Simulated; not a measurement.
```yaml
atoms:
  - { symbol: C, position_ang: [0.5723, -2.4030, 1.2298] }
  - { symbol: C, position_ang: [-0.0404, -1.1876, 0.5543] }
  - { symbol: C, position_ang: [-1.5478, -1.1449, 0.7296] }
  - { symbol: K, position_ang: [-0.4996, 2.2608, -0.1909] }
  - { symbol: N, position_ang: [0.5415, 0.0864, 1.0403] }
  - { symbol: H, position_ang: [1.6604, -2.4285, 1.0941] }
  - { symbol: H, position_ang: [0.1665, -3.3320, 0.8131] }
  - { symbol: H, position_ang: [0.3614, -2.4003, 2.3078] }
  - { symbol: H, position_ang: [0.1878, -1.2368, -0.5217] }
  - { symbol: H, position_ang: [-2.0133, -0.3162, 0.1761] }
  - { symbol: H, position_ang: [-1.8206, -1.0427, 1.7889] }
  - { symbol: H, position_ang: [-2.0102, -2.0671, 0.3620] }
  - { symbol: H, position_ang: [0.3974, 0.1248, 2.0536] }
  - { symbol: H, position_ang: [1.5581, 0.0288, 0.9479] }
```

Geometry: PBE0-D3(BJ)/pcseg-1.

Theory: isolated molecule in a Gaussian basis; Kohn-Sham density functional theory, functional PBE0.

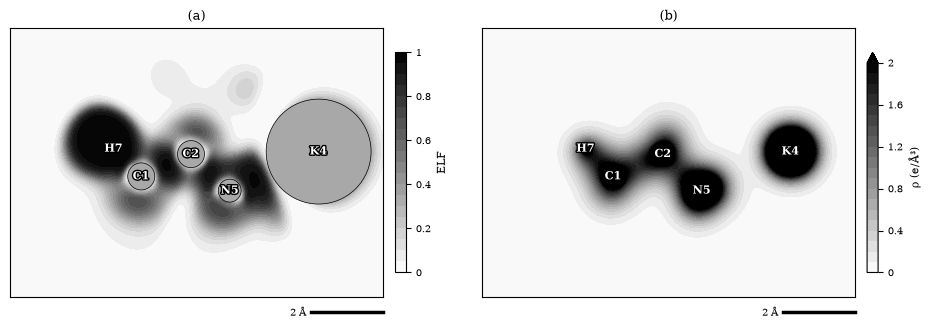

C3H9KN (charge +1). (a) ELF; (b) total electron density on the plane of atoms C1, C2 and N5. Grey discs cover the atomic cores in the ELF map.

> What do the fields say about this system?

The section cuts through C, K, N and H sites. C–N (1.48 Å): ρ is about 1.8 e/Å³ halfway; the ELF peaks at about 0.90 between the atoms (localised, covalent bonding). C–C (1.52 Å): ρ at the midpoint is about 1.7 e/Å³; the ELF peaks at about 0.95 between the atoms, as expected for localised, covalent bonding. K–N (2.71 Å): ρ at the midpoint is about 0.15 e/Å³; the ELF peaks at about 0.95 in the valence shell of N, 0.7 Å from its nucleus, and is about 0.10 at the midpoint. C–H (1.10 Å): ρ is about 1.9 e/Å³ halfway; the ELF climbs to about 1 towards the hydrogen, as it does in any bond to H (a covalent bond by its length).

Timing: the run behind this (14 atoms in its input) needed 3.3 s of wall time on 2 threads of AMD EPYC 9R45 (Zen 5). Launch command: `dft run input.yaml --threads 2 --pin off --max-ram 4350MiB --events-out events.jsonl --progress --plain --runs-dir runs`. The host was shared with other jobs. The program was a development build.
